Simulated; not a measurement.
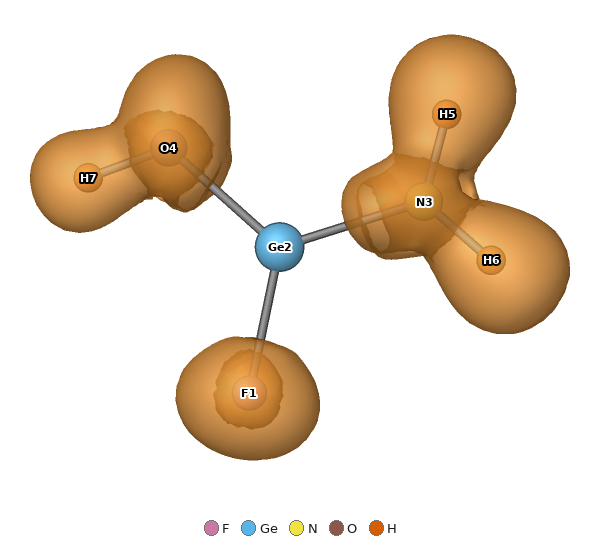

FGeH₃NO (SMILES [NH2+]=[Ge]([OH])[F]) (charge +1). Isosurface of the ELF at 0.75 (orange), seen across its widest extent. Core shells and regions of very low density are left out.

Geometry: r2SCAN-D4/def2-SVP.

Theory: isolated molecule in a Gaussian basis; Kohn-Sham density functional theory, functional PBE0.

```xyz
7

F     1.5723   -1.5406   -0.9236
Ge    0.7970   -0.6185    0.2587
N    -0.6359    0.2361   -0.1637
O     1.4301   -0.5444    1.8329
H    -1.1411    0.8074    0.5144
H    -1.0251    0.1990   -1.1059
H     2.2449   -1.0456    2.0264
```

Identify the bonds, lone pairs and shells in this picture.

Answer. The surface consists of one region wrapped around F (its valence shell), one joined region spread over several atoms (H, N), in which their bonds and any lone pairs are merged and one joined region spread over several atoms (H, O), in which their bonds and any lone pairs are merged.

Values along some short contacts:
Ge–F (1.69 Å): the ELF peaks at about 0.80 in the valence shell of F, 0.5 Å from its nucleus, and is about 0.25 at the midpoint. Ge–O (1.70 Å): the ELF peaks at about 0.80 in the valence shell of O, 0.6 Å from its nucleus, and is about 0.35 at the midpoint.

Cost: the run behind this (7 atoms in its input) took 5.4 s (wall time) on 2 threads of Intel Xeon Platinum 8259CL (Skylake/Cascade Lake). The command was `dft run input.yaml --threads 2 --pin off --max-ram 4350MiB --events-out events.jsonl --progress --plain --runs-dir runs`. The host was shared, so the time is rough. The program was a development build.
